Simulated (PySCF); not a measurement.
# C$_{2}$H$_{8}$N$_{2}$Si$_{2}$ (SMILES C[SiH2]N[SiH2]C#N): what the fields show

Input

```
{"job": {"kind": "uv", "xc": "PBE0", "basis": "def2-SVPD", "nstates": 8, "ntriplets": 3}, "charge": 0, "multiplicity": 1}
C      2.536111    -0.050822     0.238141
Si     0.901613    -0.950653     0.552148
N     -0.371605     0.193815     0.246821
Si    -2.071731    -0.047735     0.393889
C     -2.796163     1.615861    -0.054937
N     -3.239490     2.634113    -0.334763
H      2.613093     0.294160    -0.789159
H      3.376415    -0.711744     0.424118
H      2.648710     0.813209     0.887194
H      0.785970    -1.399150     1.944148
H      0.736171    -2.097822    -0.349184
H     -0.077304     1.089991    -0.107052
H     -2.589470    -1.026298    -0.565857
H     -2.453000    -0.357398     1.772352
```

Run with:

```sh
OMP_NUM_THREADS=1 python probes_run.py task.json out
```

Geometry: GFN2-xTB.

Computed with PBE0/def2-SVPD, SCF density, gas phase (PySCF).

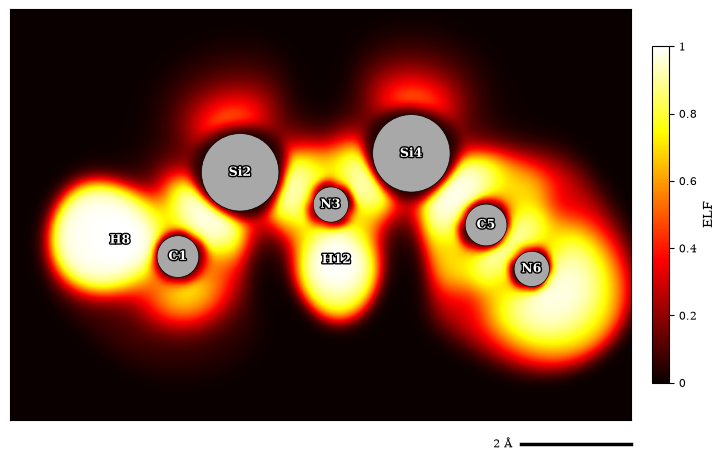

Figure 1. Electron localisation function on the plane of atoms N3, Si4 and C5. Grey discs cover the atomic cores.

Question: Interpret the plot.

Answer: Atoms in the plane: C, Si, N and H.
C–N (1.15 Å): the ELF peaks at about 0.85 between the atoms (a short, multiple covalent bond).
Si–N (1.72 Å): the ELF peaks at about 0.90 between the atoms: a polar covalent bond.
C–Si (1.87 Å): the ELF peaks at about 1 between the atoms (a shared electron pair).
N–H (1.01 Å): the ELF climbs to about 1 towards the hydrogen, as it does in any bond to H: an ordinary covalent bond to hydrogen.
C–H (1.09 Å): the ELF climbs to about 1 towards the hydrogen: a covalent bond by its length.
The ELF also peaks beside N6, away from the bonds: lone-pair regions.

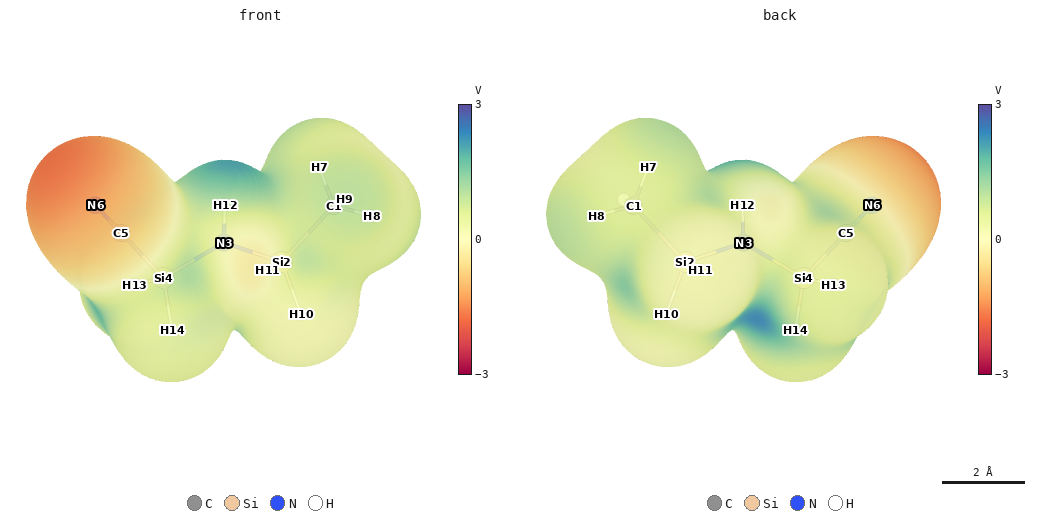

Figure 2. The molecular electrostatic potential painted on the density surface at 0.002 e/bohr³, seen from the front and from behind; the colour scale runs from red (negative) to blue (positive).

Question: Where is the surface potential most negative and most positive?

Answer: The most negative region (about −1.7 V) lies over N6, the most positive (about +2.2 V) over Si2 and Si4. N6 is a likely acceptor of a hydrogen bond.

Question: What dipole moment does the calculation give?

Answer: Its dipole moment is 3.72 D.

The TDDFT PBE0/def2-SVPD run behind this (14 atoms in its input) needed 58 s on one thread of Arm Neoverse N1, with a peak memory of 0.77 GiB. The host was shared, so the time is rough.
